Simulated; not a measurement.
# Calculations on AlPN₂H₈O

Part 1: Relaxation

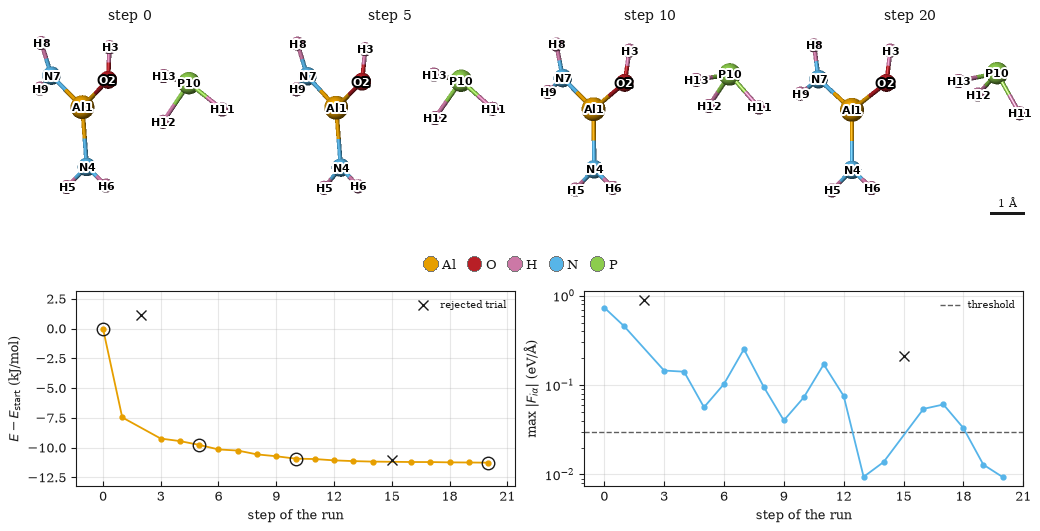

Frames of a relaxation of AlPN₂H₈O, marked on the history of the run. The picture is a ball-and-stick view, seen face on.

The run was meant to prepare an end point of a later path (reaction) calculation, from a guessed geometry; whether the relaxed structure still is that end point isn't judged here.

These are results of an electronic-structure code, RKS B3LYP/6-31G*, not measurements. (no spin polarisation; force threshold 0.03 eV/Å; at most 50 steps)

What happens along the run?

Answer. The energy falls by 11.3 kJ/mol in 18 accepted moves (20 points after the start). The largest force component goes from 0.74 to 0.0093 eV/Å. The line search rejected the trial steps at points 2, 15 of the run, counted from 0. The forces were under the threshold at step 13 (counted from 0), but the run went on from there. The atom that moves furthest after the best rigid fit is H12 (1.40 Å). By element the largest moves are H 1.40 Å, P 0.92 Å, N 0.48 Å, Al 0.32 Å, O 0.22 Å. Some distances before and after: Al1–P10 3.488 → 4.560 Å, Al1–O2 1.757 → 1.721 Å. Among the angles between lasting bonds that change: Al1–O2–H3 118.0° → 120.7°. The run took 57 s on 2 threads of Arm Neoverse V2 (shared host), peak memory 0.22 GiB. From step 0 to 5: H12 moves most (0.41 Å), energy −9.77 kJ/mol. From step 5 to 10: H12 moves most (0.60 Å), energy −1.15 kJ/mol. From step 10 to 20: H12 moves most (0.43 Å), energy −0.34 kJ/mol.

```
step  E − E(0), kJ/mol  largest force component, eV/Å      note
   0              0.00                         0.7365          
   1             -7.46                         0.4551          
   2              1.15                         0.8931  rejected
   3             -9.23                         0.1454          
   4             -9.45                         0.1412          
   5             -9.77                         0.0564          
   6            -10.15                         0.1028          
   7            -10.24                         0.2522          
   8            -10.56                         0.0949          
   9            -10.72                         0.0402          
  10            -10.92                         0.0728          
  11            -10.95                         0.1706          
  12            -11.06                         0.0755          
  13            -11.12                         0.0094          
  14            -11.17                         0.0138          
  15            -11.04                         0.2130  rejected
  16            -11.20                         0.0542          
  17            -11.20                         0.0607          
  18            -11.23                         0.0330          
  19            -11.24                         0.0129          
  20            -11.26                         0.0093
```

Limits of the set-up: the start holds two separate molecules, 2.2 Å apart at their closest, whose relative position is a soft coordinate and is computed without a dispersion correction.

Part 2: Relaxation

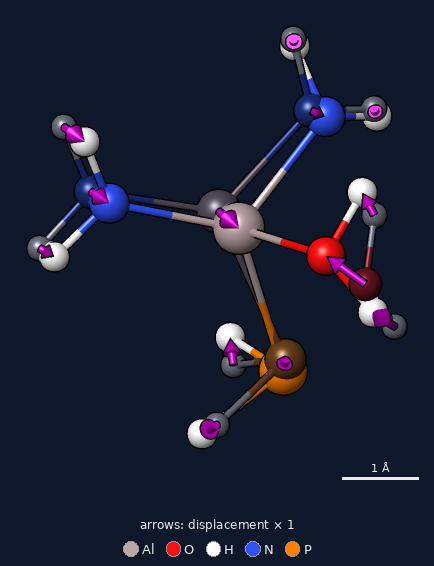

This is a relaxation of AlPN2H8O. The starting structure is drawn faded, the final one solid; purple arrows show the displacements, at their true length. The two geometries are superimposed by the best rigid fit.

The picture is a ball-and-stick view, seen at a tilt.

The run was meant to prepare an end point of a later path (reaction) calculation, from a guessed geometry; whether the relaxed structure still is that end point isn't judged here.

Computed with RKS B3LYP/6-31G*. (no spin polarisation; force threshold 0.03 eV/Å; at most 50 steps)

Describe the change and its energy.

The largest moves after the best rigid fit, 0.65 Å, are those of O and H atoms. Largest moves by element: H 0.65 Å, O 0.64 Å, Al 0.45 Å, N 0.34 Å, P 0.26 Å. Near-neighbour distances that change, for instance: Al–O 2.971 → 2.056 Å, Al–H 2.664 → 2.178 Å, Al–P 2.299 → 2.375 Å, Al–N 1.809 → 1.866 Å. New bonds form, among them: Al–O (2.97 → 2.06 Å). Among the angles between lasting bonds that change: Al–N–H 124.1° → 118.7°, N–Al–P 126.3° → 121.0°, H–O–H 102.9° → 107.8°. Over 15 accepted moves (18 points after the start) the energy falls by 0.480 eV. The largest force component goes from 0.77 to 0.012 eV/Å. The line search rejected the trial steps at points 1, 8, 17 of the run, counted from 0. The forces were under the threshold at step 12 (counted from 0), but the run went on from there. Cost: 55 s on 2 threads of Arm Neoverse V2, with other jobs on the host, peak memory 0.22 GiB.

Limits of the set-up: the start holds two separate molecules, 2.2 Å apart at their closest, whose relative position is a soft coordinate and is computed without a dispersion correction.

Part 3: Path

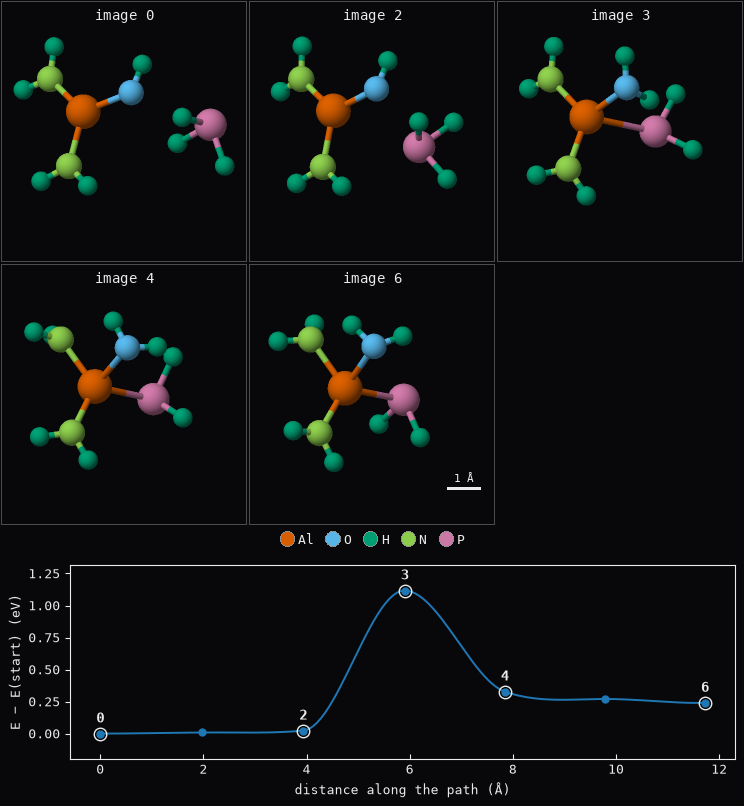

NEB run on AlPN2H8O, made up at the start of AlN2H5O and PH3. Images are numbered from 0 (start) to 6 (end). Style: ball-and-stick. Shown at a tilt.

Computed with an electronic-structure code, RKS B3LYP/6-31G*. Set-up: 5 movable images; climbing image; force threshold 0.03 eV/Å; iteration limit 60; starting path through a guess of the saddle point.

**Describe the mechanism and the energy profile.**

Forward barrier 1.12 eV, backward barrier 0.88 eV, with image 3 at the top; the reaction energy is +0.24 eV. Breaking: H–P (1.42 → 3.24 Å). Forming: Al–P (4.56 → 2.37 Å), H–O (2.55 → 0.97 Å). The band converged in 31 iterations. The largest component of the band force went from 16 to 0.021 eV/Å. The climbing image converged on the top of the path. Its vibrational analysis gives 2 imaginary modes over 30i cm⁻¹, so it isn't confirmed as a transition state.

Limits of the set-up: the start holds two separate molecules, 2.6 Å apart at their closest, whose relative position is a soft coordinate and is computed without a dispersion correction.
